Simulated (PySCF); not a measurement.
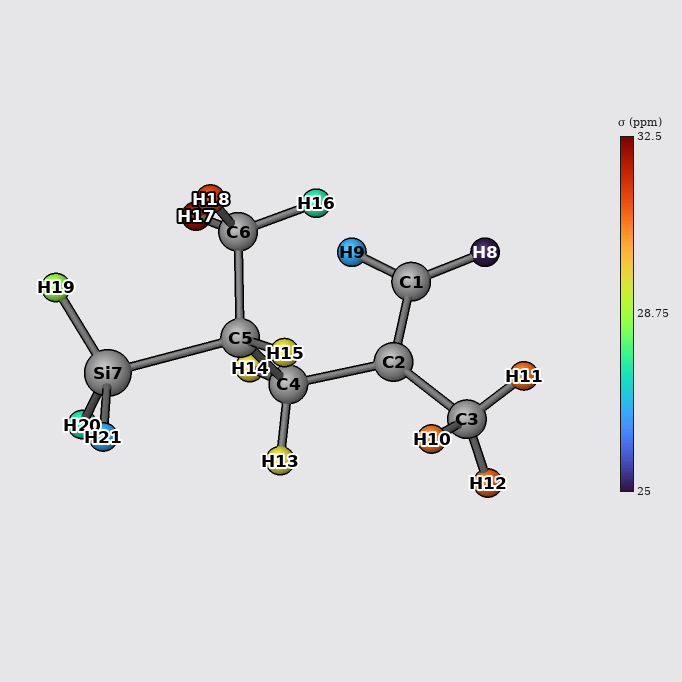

Atoms are coloured by their isotropic NMR shieldings (H only, the others grey). Geometry: a frame of a GFN2-xTB molecular-dynamics simulation, not a minimum. Level of theory: GIAO PBE0/pcSseg-1 NMR shielding, non-relativistic, gas phase (PySCF 2.14.0).

Which H atom is the most shielded (lowest chemical shift)?

H17 (32.13 ppm).

Which H atom is the least shielded (highest chemical shift)?

H8 (25.10 ppm).

How wide is the range of H shifts?

7.03 ppm.

Give the isotropic NMR shieldings of the H atoms atom by atom.

```tsv
atom	σ (ppm)
H8	25.10
H9	26.71
H10	30.73
H11	30.83
H12	30.91
H13	29.52
H14	29.64
H15	29.55
H16	27.67
H17	32.13
H18	31.29
H19	28.62
H20	27.60
H21	26.72
```

Run time: the PBE0/pcSseg-1 NMR shielding run behind this (21 atoms in its input) took 85 s of wall time on one thread (processor not recorded).
